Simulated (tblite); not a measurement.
# Run report: C$_{4}$H$_{10}$S$_{2}$, geometry relaxation

- system: C$_{4}$H$_{10}$S$_{2}$
- method: GFN2-xTB geometry optimisation, gas phase (tblite 0.8.0)

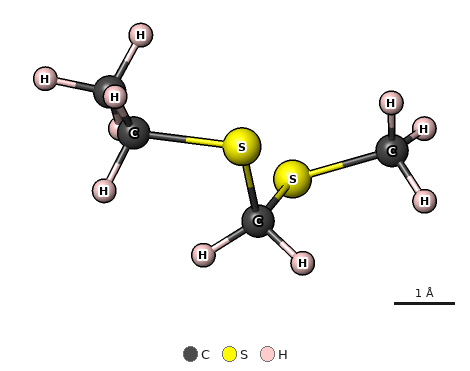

Fig. 1: The starting structure (ball-and-stick view, seen at a tilt). Bond lengths as drawn: C–C 1.50 Å, C–H 1.09 to 1.10 Å and C–S 1.80 to 1.84 Å.

**Input file**
```
{"job": {"xc": "GFN2-xTB", "basis": "xTB", "kind": "relax"}, "charge": 0, "multiplicity": 1}
C     -2.128100     0.604900    -0.702200
C     -1.928500    -0.479500     0.320800
S     -0.240500    -0.481000     1.054300
C      0.724500    -1.034800    -0.379300
S      1.497700     0.324600    -1.268200
C      2.757900     0.804300    -0.073700
H     -3.188700     0.632600    -1.007000
H     -1.542000     0.437800    -1.601800
H     -1.881900     1.592900    -0.300700
H     -2.631900    -0.336300     1.160300
H     -2.137800    -1.471300    -0.098400
H      0.092700    -1.618200    -1.056900
H      1.502500    -1.718300    -0.005300
H      2.312300     1.220500     0.828200
H      3.385300    -0.043800     0.192200
H      3.399000     1.574600    -0.502800
```

The first line tells a small driver script what to run in tblite; the rest is the geometry in Å.

Launch command:
```bash
OMP_NUM_THREADS=1 python <driver script> task.json out
```

**Output**
```
step      E/eV     max force
  0    -547.95326    0.802
  1    -547.98704    0.444
  2    -548.00060    0.257
  3    -548.01069    0.249
  4    -548.01602    0.178
  5    -548.01895    0.132
  6    -548.02090    0.098
  7    -548.02222    0.125
  8    -548.02324    0.119
  9    -548.02397    0.068
 10    -548.02448    0.046
 11    -548.02485    0.048
 12    -548.02525    0.056
 13    -548.02579    0.060
 14    -548.02645    0.059
 15    -548.02709    0.054
 16    -548.02761    0.054
 17    -548.02812    0.050
 18    -548.02869    0.063
 19    -548.02925    0.058
 20    -548.02969    0.046
 21    -548.03009    0.061
 22    -548.03060    0.067
 23    -548.03136    0.076
 24    -548.03231    0.083
 25    -548.03325    0.067
 26    -548.03413    0.084
 27    -548.03514    0.096
 28    -548.03639    0.089
 29    -548.03763    0.098
 30    -548.03862    0.085
 31    -548.03936    0.061
 32    -548.04003    0.061
 33    -548.04069    0.057
 34    -548.04120    0.048
 35    -548.04152    0.044
 36    -548.04178    0.045
 37    -548.04206    0.039
 38    -548.04206    0.039
 39    -548.04219    0.030
 40    -548.04234    0.030
 41    -548.04245    0.031
 42    -548.04268    0.038
 43    -548.04297    0.049
 44    -548.04335    0.046
 45    -548.04369    0.057
 46    -548.04397    0.044
 47    -548.04421    0.041
 48    -548.04443    0.038
 49    -548.04463    0.035
 50    -548.04478    0.031
 51    -548.04491    0.038
 52    -548.04505    0.037
 53    -548.04518    0.027
 54    -548.04528    0.028
 55    -548.04536    0.025
 56    -548.04547    0.028
 57    -548.04564    0.036
 58    -548.04587    0.041
 59    -548.04610    0.040
 60    -548.04629    0.032
 61    -548.04646    0.030
 62    -548.04666    0.034
 63    -548.04687    0.037
 64    -548.04707    0.040
 65    -548.04723    0.030
 66    -548.04738    0.037
 67    -548.04754    0.039
 68    -548.04771    0.032
 69    -548.04788    0.034
 70    -548.04804    0.029
 71    -548.04821    0.036
 72    -548.04839    0.043
 73    -548.04858    0.044
 74    -548.04876    0.041
 75    -548.04890    0.040
 76    -548.04903    0.040
 77    -548.04915    0.038
 78    -548.04927    0.030
 79    -548.04936    0.022
 80    -548.04942    0.018
 81    -548.04948    0.017
 82    -548.04955    0.022
 83    -548.04964    0.027
 84    -548.04974    0.022
 85    -548.04986    0.035
 86    -548.05003    0.041
 87    -548.05026    0.049
 88    -548.05057    0.064
 89    -548.05087    0.055
 90    -548.05109    0.033
 91    -548.05124    0.028
 92    -548.05134    0.029
 93    -548.05144    0.033
 94    -548.05154    0.031
 95    -548.05160    0.027
 96    -548.05165    0.016
 97    -548.05168    0.017
 98    -548.05172    0.016
 99    -548.05177    0.025
100    -548.05182    0.025
101    -548.05187    0.016
102    -548.05192    0.017
103    -548.05199    0.024
104    -548.05208    0.032
105    -548.05218    0.029
106    -548.05226    0.025
107    -548.05232    0.022
108    -548.05237    0.019
109    -548.05243    0.022
110    -548.05248    0.017
111    -548.05251    0.016
112    -548.05253    0.015
113    -548.05255    0.016
114    -548.05257    0.017
115    -548.05259    0.012
116    -548.05261    0.012
117    -548.05262    0.010
118    -548.05264    0.010
119    -548.05266    0.013
120    -548.05268    0.012
121    -548.05271    0.013
122    -548.05273    0.013
123    -548.05276    0.014
124    -548.05278    0.013
125    -548.05280    0.011
126    -548.05281    0.007
127    -548.05281    0.005
128    -548.05282    0.006
129    -548.05282    0.006
130    -548.05283    0.006
131    -548.05283    0.005
132    -548.05283    0.005
133    -548.05284    0.007
134    -548.05285    0.009
135    -548.05286    0.011
136    -548.05287    0.011
137    -548.05289    0.010
138    -548.05290    0.012
139    -548.05293    0.016
140    -548.05297    0.021
141    -548.05302    0.023
142    -548.05308    0.020
143    -548.05312    0.013
144    -548.05314    0.011
145    -548.05315    0.008
146    -548.05316    0.007
147    -548.05316    0.007
148    -548.05317    0.005
149    -548.05317    0.004
```

**Trajectory as extended XYZ (Å, eV, eV/Å), 12 frames, from step=0 to step=149**
```
16
Properties=species:S:1:pos:R:3:forces:R:3 step=0 energy=-547.95326
C    -2.1281    0.6049   -0.7022   -0.5390   0.4700  -0.3620
C    -1.9285   -0.4795    0.3208   -0.3010  -0.1640   0.4570
S    -0.2405   -0.4810    1.0543   -0.5970  -0.1910  -0.0070
C     0.7245   -1.0348   -0.3793    0.2050  -0.6670   0.2290
S     1.4977    0.3246   -1.2682    0.1470   0.1770  -0.4580
C     2.7579    0.8043   -0.0737    0.4280   0.2260   0.3940
H    -3.1887    0.6326   -1.0070    0.3660  -0.0500   0.1310
H    -1.5420    0.4378   -1.6018    0.1500  -0.0070   0.0420
H    -1.8819    1.5929   -0.3007    0.0450  -0.2560  -0.0190
H    -2.6319   -0.3363    1.1603    0.4660  -0.0030  -0.1490
H    -2.1378   -1.4713   -0.0984    0.2540   0.1170   0.0530
H     0.0927   -1.6182   -1.0569    0.0270   0.3710   0.0580
H     1.5025   -1.7183   -0.0053   -0.1070   0.3300  -0.0250
H     2.3123    1.2205    0.8282   -0.2190  -0.1240  -0.0390
H     3.3853   -0.0438    0.1922   -0.1060  -0.1190  -0.0790
H     3.3990    1.5746   -0.5028   -0.2210  -0.1070  -0.2270
16
Properties=species:S:1:pos:R:3:forces:R:3 step=13 energy=-548.02579
C    -2.1319    0.6121   -0.7086   -0.0220   0.0330  -0.0230
C    -1.9426   -0.4820    0.3208   -0.0180  -0.0160   0.0290
S    -0.2782   -0.5132    1.0619    0.0410   0.0060  -0.0070
C     0.7316   -1.0315   -0.3605    0.0120  -0.0220  -0.0280
S     1.5214    0.3147   -1.2953    0.0000  -0.0410   0.0370
C     2.7630    0.8008   -0.0698    0.0090   0.0210   0.0110
H    -3.1733    0.6373   -1.0230   -0.0160  -0.0060  -0.0130
H    -1.5136    0.4408   -1.5864    0.0590   0.0050   0.0100
H    -1.8754    1.5810   -0.2883    0.0250   0.0100   0.0180
H    -2.6008   -0.3345    1.1765   -0.0230   0.0170   0.0070
H    -2.1309   -1.4698   -0.1010    0.0100  -0.0230  -0.0110
H     0.0977   -1.5665   -1.0625    0.0020  -0.0280   0.0290
H     1.5140   -1.6842    0.0246   -0.0290   0.0390  -0.0230
H     2.2608    1.1865    0.8141   -0.0100  -0.0240  -0.0180
H     3.3811   -0.0573    0.1854   -0.0290   0.0200  -0.0360
H     3.3694    1.5748   -0.5286   -0.0110   0.0080   0.0170
16
Properties=species:S:1:pos:R:3:forces:R:3 step=27 energy=-548.03514
C    -2.0830    0.6335   -0.7015    0.0210  -0.0540   0.0420
C    -1.9351   -0.4721    0.3278    0.0240   0.0180  -0.0330
S    -0.2670   -0.5133    1.0681   -0.0340  -0.0160   0.0230
C     0.7259   -1.0578   -0.3566   -0.0220   0.0310   0.0260
S     1.4864    0.2785   -1.3255    0.0150   0.0190   0.0160
C     2.7074    0.7979   -0.0922   -0.0320  -0.0030  -0.0270
H    -3.0954    0.6507   -1.1009   -0.0030  -0.0500   0.0340
H    -1.3901    0.4795   -1.5281   -0.0150   0.0820   0.0470
H    -1.8790    1.5963   -0.2365    0.0380  -0.0200  -0.0730
H    -2.6040   -0.3197    1.1750    0.0150   0.0040  -0.0150
H    -2.1152   -1.4628   -0.0938   -0.0330   0.0470  -0.0310
H     0.0950   -1.6303   -1.0287   -0.0220  -0.0250  -0.0160
H     1.5268   -1.6756    0.0384    0.0310  -0.0590   0.0200
H     2.1866    1.1065    0.8095   -0.0350  -0.0040   0.0210
H     3.3750   -0.0332    0.1169    0.0370   0.0080  -0.0050
H     3.2581    1.6309   -0.5122    0.0160   0.0210  -0.0270
16
Properties=species:S:1:pos:R:3:forces:R:3 step=40 energy=-548.04234
C    -2.0353    0.6568   -0.6944   -0.0120   0.0150  -0.0080
C    -1.9123   -0.4564    0.3258   -0.0090  -0.0040   0.0070
S    -0.2612   -0.5530    1.0914    0.0020  -0.0030  -0.0030
C     0.7217   -1.1007   -0.3364    0.0040  -0.0240   0.0040
S     1.4477    0.2395   -1.3287    0.0080  -0.0100  -0.0080
C     2.6590    0.8035   -0.1096    0.0240   0.0110   0.0140
H    -3.0301    0.6341   -1.1353   -0.0020   0.0240   0.0020
H    -1.3020    0.5422   -1.4898   -0.0070  -0.0070  -0.0010
H    -1.8815    1.6248   -0.2237    0.0080  -0.0040   0.0090
H    -2.5903   -0.2995    1.1643   -0.0090  -0.0050   0.0010
H    -2.1138   -1.4329   -0.1170   -0.0110  -0.0030  -0.0040
H     0.0861   -1.6865   -0.9951    0.0140  -0.0040   0.0000
H     1.5354   -1.7094    0.0519   -0.0080  -0.0050   0.0030
H     2.1365    1.0466    0.8125   -0.0010  -0.0010  -0.0130
H     3.3887    0.0151    0.0584    0.0110   0.0220   0.0040
H     3.1438    1.6850   -0.5149   -0.0120   0.0000  -0.0060
16
Properties=species:S:1:pos:R:3:forces:R:3 step=54 energy=-548.04528
C    -2.0403    0.6658   -0.6891    0.0080   0.0070   0.0000
C    -1.9255   -0.4608    0.3174   -0.0010   0.0040  -0.0050
S    -0.2728   -0.5664    1.0807   -0.0040  -0.0020   0.0100
C     0.7277   -1.1222   -0.3321    0.0110   0.0050   0.0030
S     1.4770    0.2023   -1.3318   -0.0200   0.0040   0.0070
C     2.6677    0.8145   -0.1121   -0.0220  -0.0100  -0.0140
H    -3.0420    0.6769   -1.1139   -0.0010   0.0070  -0.0020
H    -1.3212    0.5408   -1.4955   -0.0040  -0.0020  -0.0160
H    -1.8526    1.6225   -0.2084    0.0050   0.0130   0.0080
H    -2.6001   -0.3076    1.1595    0.0000  -0.0010   0.0030
H    -2.1383   -1.4309   -0.1341    0.0210  -0.0030  -0.0050
H     0.1023   -1.7096   -0.9989    0.0050  -0.0060   0.0090
H     1.5308   -1.7307    0.0763    0.0120  -0.0150  -0.0020
H     2.1339    1.0542    0.8037   -0.0070  -0.0020   0.0000
H     3.4230    0.0542    0.0684    0.0030   0.0040   0.0030
H     3.1226    1.7058   -0.5304   -0.0050  -0.0030   0.0020
16
Properties=species:S:1:pos:R:3:forces:R:3 step=67 energy=-548.04754
C    -2.0281    0.6875   -0.6861    0.0060   0.0000   0.0060
C    -1.9134   -0.4586    0.3003    0.0000   0.0060   0.0030
S    -0.2722   -0.5848    1.0879   -0.0050   0.0050  -0.0280
C     0.7378   -1.1535   -0.3138   -0.0080  -0.0050   0.0110
S     1.4636    0.1698   -1.3294   -0.0080   0.0090  -0.0190
C     2.6412    0.8210   -0.1185    0.0110   0.0010   0.0050
H    -3.0451    0.7310   -1.0739    0.0390  -0.0030  -0.0010
H    -1.3414    0.5565   -1.5201   -0.0070  -0.0030   0.0140
H    -1.8009    1.6339   -0.1998    0.0040  -0.0230   0.0100
H    -2.5982   -0.3236    1.1377    0.0020  -0.0080  -0.0060
H    -2.1143   -1.4213   -0.1730   -0.0090   0.0180   0.0030
H     0.1171   -1.7574   -0.9709    0.0180   0.0030   0.0080
H     1.5490   -1.7487    0.1004   -0.0130   0.0120   0.0050
H     2.1078    1.0530    0.8002   -0.0120  -0.0090  -0.0220
H     3.4185    0.0827    0.0631   -0.0070   0.0100   0.0020
H     3.0709    1.7216   -0.5447   -0.0110  -0.0130   0.0070
16
Properties=species:S:1:pos:R:3:forces:R:3 step=81 energy=-548.04948
C    -2.0013    0.7096   -0.6745    0.0060  -0.0020   0.0050
C    -1.9082   -0.4602    0.2844    0.0070  -0.0040   0.0080
S    -0.2769   -0.6016    1.0870    0.0010   0.0030   0.0170
C     0.7468   -1.1800   -0.2974    0.0070  -0.0010  -0.0160
S     1.4535    0.1288   -1.3471   -0.0120  -0.0060   0.0000
C     2.6024    0.8259   -0.1349   -0.0040   0.0020   0.0020
H    -3.0211    0.7995   -1.0437    0.0050  -0.0050  -0.0140
H    -1.3336    0.5717   -1.5219    0.0070   0.0060   0.0010
H    -1.7309    1.6336   -0.1692   -0.0030   0.0080   0.0060
H    -2.6027   -0.3438    1.1164   -0.0020   0.0040  -0.0010
H    -2.1050   -1.4106   -0.2134   -0.0110   0.0020  -0.0030
H     0.1449   -1.8159   -0.9406    0.0000  -0.0130  -0.0030
H     1.5690   -1.7425    0.1392   -0.0030  -0.0110  -0.0060
H     2.0488    1.0394    0.7759    0.0050   0.0110   0.0070
H     3.4020    0.1151    0.0571    0.0020   0.0040   0.0030
H     3.0047    1.7397   -0.5579   -0.0040   0.0020  -0.0050
16
Properties=species:S:1:pos:R:3:forces:R:3 step=94 energy=-548.05154
C    -1.9519    0.7360   -0.6574    0.0060  -0.0010   0.0010
C    -1.8995   -0.4585    0.2740    0.0040   0.0020   0.0040
S    -0.2820   -0.6575    1.0939    0.0070   0.0020  -0.0050
C     0.7524   -1.2314   -0.2861   -0.0140  -0.0010   0.0220
S     1.4281    0.0788   -1.3531   -0.0010  -0.0100  -0.0290
C     2.5463    0.8433   -0.1533   -0.0050   0.0050   0.0060
H    -2.9596    0.8483   -1.0526    0.0020  -0.0040  -0.0040
H    -1.2629    0.6120   -1.4896   -0.0030   0.0000   0.0010
H    -1.6843    1.6426   -0.1201   -0.0040   0.0140   0.0020
H    -2.6008   -0.3402    1.1001   -0.0010  -0.0110   0.0020
H    -2.1171   -1.3914   -0.2477    0.0080   0.0020  -0.0010
H     0.1659   -1.8928   -0.9184    0.0000   0.0120  -0.0080
H     1.5864   -1.7688    0.1596    0.0000  -0.0100   0.0000
H     1.9854    1.0569    0.7526   -0.0100   0.0020   0.0120
H     3.3728    0.1695    0.0542    0.0120  -0.0140   0.0070
H     2.9131    1.7621   -0.5965    0.0000   0.0110  -0.0110
16
Properties=species:S:1:pos:R:3:forces:R:3 step=108 energy=-548.05237
C    -1.9326    0.7496   -0.6467   -0.0030   0.0060   0.0000
C    -1.8874   -0.4543    0.2731    0.0090  -0.0020  -0.0050
S    -0.2726   -0.6624    1.0968   -0.0130   0.0090   0.0060
C     0.7516   -1.2526   -0.2811    0.0090  -0.0050  -0.0120
S     1.4351    0.0429   -1.3645   -0.0010  -0.0110   0.0050
C     2.5211    0.8486   -0.1614    0.0100   0.0040   0.0050
H    -2.9346    0.8571   -1.0577    0.0050   0.0030  -0.0060
H    -1.2287    0.6360   -1.4677   -0.0090   0.0010  -0.0050
H    -1.6799    1.6550   -0.0998   -0.0090  -0.0010   0.0130
H    -2.5977   -0.3512    1.0940    0.0180   0.0020  -0.0050
H    -2.0965   -1.3799   -0.2648   -0.0020  -0.0050   0.0070
H     0.1569   -1.9095   -0.9106   -0.0010  -0.0010  -0.0020
H     1.5810   -1.7988    0.1632    0.0010   0.0080   0.0010
H     1.9428    1.0631    0.7340    0.0030  -0.0020  -0.0050
H     3.3603    0.1964    0.0670   -0.0110  -0.0010   0.0040
H     2.8738    1.7690   -0.6142   -0.0060  -0.0040   0.0000
16
Properties=species:S:1:pos:R:3:forces:R:3 step=121 energy=-548.05271
C    -1.9245    0.7617   -0.6405    0.0000  -0.0030   0.0000
C    -1.8791   -0.4520    0.2668    0.0010   0.0040   0.0020
S    -0.2668   -0.6645    1.0930    0.0010  -0.0040   0.0040
C     0.7578   -1.2691   -0.2790   -0.0050  -0.0080   0.0050
S     1.4420    0.0156   -1.3722    0.0020   0.0070  -0.0060
C     2.5033    0.8499   -0.1664    0.0020  -0.0010  -0.0050
H    -2.9239    0.8698   -1.0573    0.0010   0.0010   0.0000
H    -1.2153    0.6619   -1.4590   -0.0030  -0.0030   0.0020
H    -1.6801    1.6610   -0.0795   -0.0080  -0.0040   0.0000
H    -2.5886   -0.3545    1.0887   -0.0010   0.0000  -0.0010
H    -2.0882   -1.3750   -0.2757    0.0030   0.0120  -0.0050
H     0.1631   -1.9308   -0.9032   -0.0060  -0.0070  -0.0030
H     1.5854   -1.8122    0.1719    0.0080   0.0040   0.0030
H     1.9120    1.0658    0.7202    0.0040   0.0000  -0.0060
H     3.3481    0.2115    0.0782   -0.0010  -0.0020   0.0070
H     2.8472    1.7696   -0.6266    0.0020   0.0030   0.0020
16
Properties=species:S:1:pos:R:3:forces:R:3 step=135 energy=-548.05286
C    -1.9246    0.7671   -0.6368   -0.0010   0.0020  -0.0020
C    -1.8759   -0.4502    0.2653   -0.0010   0.0010   0.0010
S    -0.2643   -0.6670    1.0919   -0.0020   0.0040   0.0010
C     0.7603   -1.2747   -0.2781    0.0060   0.0000  -0.0060
S     1.4436    0.0082   -1.3761   -0.0080  -0.0070   0.0000
C     2.4987    0.8486   -0.1695    0.0040   0.0050   0.0030
H    -2.9226    0.8692   -1.0590    0.0020   0.0000   0.0030
H    -1.2108    0.6749   -1.4520    0.0010  -0.0010   0.0010
H    -1.6908    1.6667   -0.0720   -0.0020  -0.0050   0.0040
H    -2.5853   -0.3587    1.0879   -0.0060   0.0000  -0.0040
H    -2.0837   -1.3694   -0.2837    0.0030   0.0000   0.0000
H     0.1670   -1.9412   -0.8989    0.0050   0.0030  -0.0010
H     1.5910   -1.8119    0.1748   -0.0030  -0.0020   0.0020
H     1.9017    1.0709    0.7114    0.0020   0.0010   0.0010
H     3.3409    0.2109    0.0862   -0.0030  -0.0020   0.0000
H     2.8471    1.7655   -0.6320    0.0020   0.0000  -0.0030
16
Properties=species:S:1:pos:R:3:forces:R:3 step=149 energy=-548.05317
C    -1.9246    0.7829   -0.6212    0.0010   0.0000   0.0010
C    -1.8744   -0.4554    0.2518   -0.0010  -0.0010   0.0000
S    -0.2704   -0.6717    1.0940   -0.0010   0.0000  -0.0020
C     0.7653   -1.2866   -0.2651    0.0000   0.0010   0.0010
S     1.4413   -0.0138   -1.3782   -0.0010   0.0020  -0.0010
C     2.4921    0.8501   -0.1838   -0.0010  -0.0030  -0.0020
H    -2.9170    0.8840   -1.0562   -0.0010  -0.0010   0.0000
H    -1.1970    0.7190   -1.4267    0.0020   0.0000  -0.0010
H    -1.7108    1.6700   -0.0295    0.0000   0.0020   0.0010
H    -2.5974   -0.3917    1.0651   -0.0010  -0.0010   0.0010
H    -2.0626   -1.3636   -0.3219    0.0010  -0.0010   0.0000
H     0.1807   -1.9657   -0.8804    0.0010   0.0010   0.0010
H     1.5978   -1.8116    0.1985    0.0000   0.0010   0.0010
H     1.8879    1.1106    0.6815    0.0010  -0.0030   0.0000
H     3.3200    0.2071    0.1034    0.0010   0.0020   0.0010
H     2.8616    1.7452   -0.6719   -0.0010  -0.0010   0.0000
```

**Results in brief**

```tsv
quantity	value
outcome	converged
total energy	−548.0532 eV
hardware	1 CPU thread, shared host
wall time	0.62 s
peak memory	0.19 GiB
```

Hardware used: one thread of Intel Xeon 6975P-C. The machine was shared with other jobs.
